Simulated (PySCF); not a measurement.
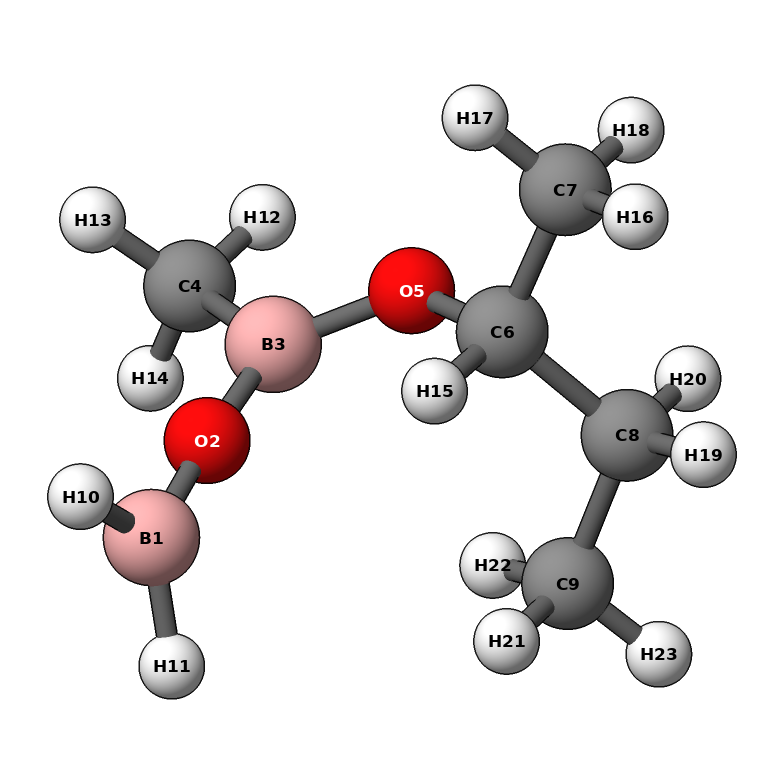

The computed structure is the end point of a GFN2-xTB optimisation. No frequency run is at hand to confirm it as a minimum. Level of theory: GIAO PBE0/pcSseg-1 NMR shielding, non-relativistic, gas phase (PySCF 2.14.0). Principal shieldings σ11 ≤ σ22 ≤ σ33, span Ω = σ33 − σ11, skew κ = 3(σiso − σ22)/Ω.

### Which B atom has the most anisotropic shielding?

B1, with a span of 99 ppm.

Give the shielding tensors of the B atoms.

```
atom   σ11   σ22    σ33  σiso     Ω      κ
  B1  11.4  56.2  110.9  59.5  99.4   0.10
  B3  51.6  82.4   92.2  75.4  40.6  −0.52
```

Shieldings and span in ppm.

The geometry is semi-empirical. Around B such bond lengths and angles can be off by a tenth of an ångström or more and by several degrees, and values that hang on the shape move with them.

Cost: the PBE0/pcSseg-1 NMR shielding run behind this (23 atoms in its input) took 58 s of wall time on one thread of Arm Neoverse V2, with a peak memory of 1.1 GiB. The host was shared with other jobs, which can slow a run.
